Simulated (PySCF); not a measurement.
Consider C₃H₅F₃O₂S (SMILES CCS(=O)(=O)C(F)(F)F).

Input file:

```
{"job": {"xc": "PBE0", "basis": "pcSseg-1", "kind": "nmr", "pop": true}, "charge": 0, "multiplicity": 1}
C      1.457942    -0.728332     0.829503
C      1.063528     0.537213     0.106597
S     -0.627911     0.999340     0.571447
O     -1.027322     2.181772    -0.120026
O     -0.803914     0.924204     1.985372
C     -1.684346    -0.400307    -0.176366
F     -1.621542    -1.512204     0.552101
F     -1.221081    -0.689797    -1.397462
F     -2.947194    -0.025093    -0.278299
H      0.938803    -1.593486     0.425587
H      1.207198    -0.633159     1.883454
H      2.527891    -0.900918     0.738527
H      1.070763     0.449273    -0.975833
H      1.666507     1.391020     0.408333
```

Command:

```sh
OMP_NUM_THREADS=1 python ens_run.py task.json out
```

Geometry: GFN2-xTB.

Method: PBE0/pcSseg-1, SCF density, gas phase, non-relativistic in PySCF.

Question: What can the converged electron density and electron localisation function tell about the bonding?

Answer: S–O (1.43 Å): the density is about 2.3 e/Å³ at the midpoint; the ELF peaks at about 0.80 between the atoms: a short, strongly polar bond.
C–C (1.51 Å): ρ is about 1.7 e/Å³ halfway; the ELF peaks at about 0.95 between the atoms, as expected for localised, covalent bonding.
C–S (1.81 Å): ρ is about 1.4 e/Å³ halfway; the ELF peaks at about 0.95 between the atoms, as expected for localised, covalent bonding.
C–H (1.09 Å): ρ at the midpoint is about 2 e/Å³; the ELF climbs to about 1 towards the hydrogen, as it does in any bond to H; an ordinary covalent bond to hydrogen.

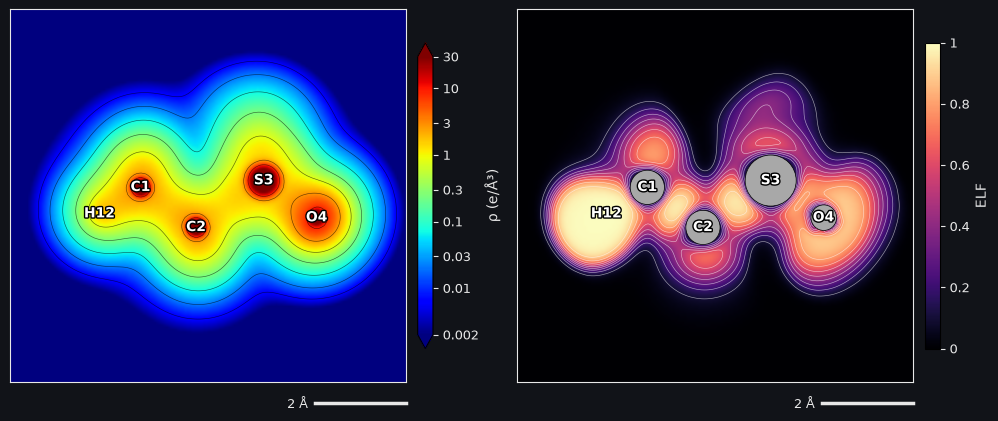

Computed electron density and electron localisation function on the plane of atoms C2, S3 and O4, in this order. Grey discs cover the atomic cores in the ELF map. 

The PBE0/pcSseg-1 NMR shielding run behind this (14 atoms in its input) took 56 s of wall time on one thread of Arm Neoverse N1, with a peak memory of 0.84 GiB. The host was shared, so the time is rough.
